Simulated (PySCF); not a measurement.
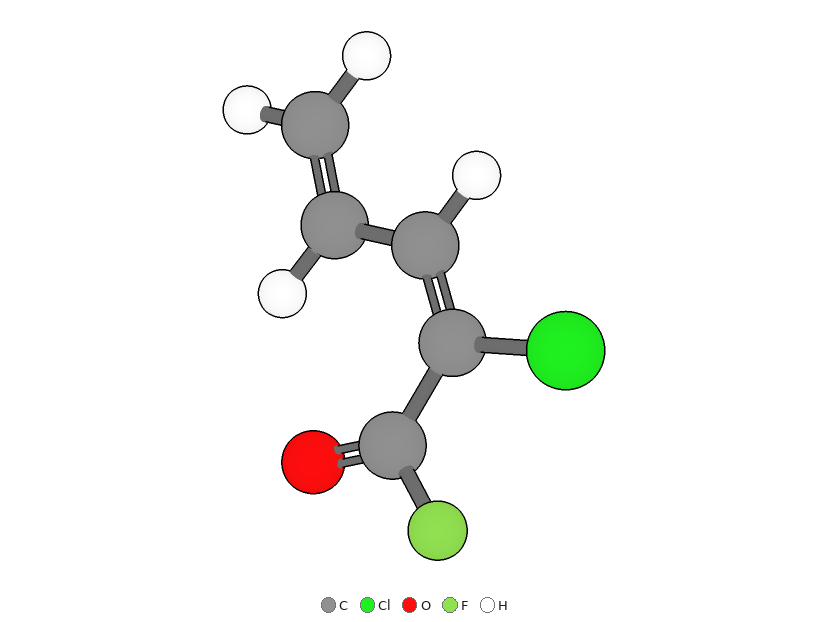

The geometry was computed by an optimisation with GFN2-xTB. No frequency run is at hand to confirm it as a minimum. Method: PBE0/pcSseg-1, gas phase (PySCF 2.14.0).

What does the calculation give?

The species is C₅H₄ClFO (`C=C/C=C(/Cl)C(=O)F`).
- dipole moment: 3.68 D
- HOMO energy (Kohn–Sham orbital): −7.48 eV
- LUMO energy (Kohn–Sham orbital): −2.79 eV
- HOMO–LUMO gap: 4.70 eV

The PBE0/pcSseg-1 NMR shielding run behind this (12 atoms in its input) took 75 s on one thread (processor not recorded).
